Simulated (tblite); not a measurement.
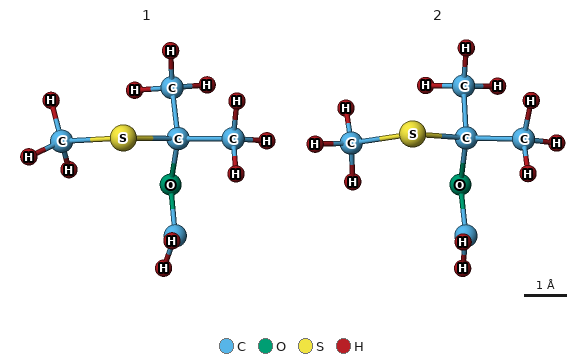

Two geometries of C5H11OS (multiplicity 2), drawn at one scale. One is the start of a relaxation, the other its converged end. The picture is a ball-and-stick view, seen face on.

These are results of tblite 0.8.0, GFN2-xTB geometry optimisation, gas phase, not measurements. 

> Which of the two is the end point?

Structure 1 is the relaxed one. The energy falls by 17.5 kJ/mol in 91 geometry steps. The largest move after the best rigid fit is that of an H atom, 0.44 Å. Largest moves by element: H 0.44 Å, S 0.11 Å, C 0.09 Å, O 0.04 Å. Some distances before and after: C–O 1.459 → 1.394 Å, C–S 1.832 → 1.881 Å, C–H 1.111 → 1.086 Å, C–C 1.542 → 1.525 Å. Bond angles that change, for instance: O–C–S 114.3° → 109.4°, C–C–C 107.8° → 111.4°, C–C–S 109.2° → 105.8°.

The GFN2-xTB geometry optimisation behind this (18 atoms in its input) took 0.5 s (wall time) on one thread of Arm Neoverse V2, with a peak memory of 0.18 GiB. The host was shared with other jobs.
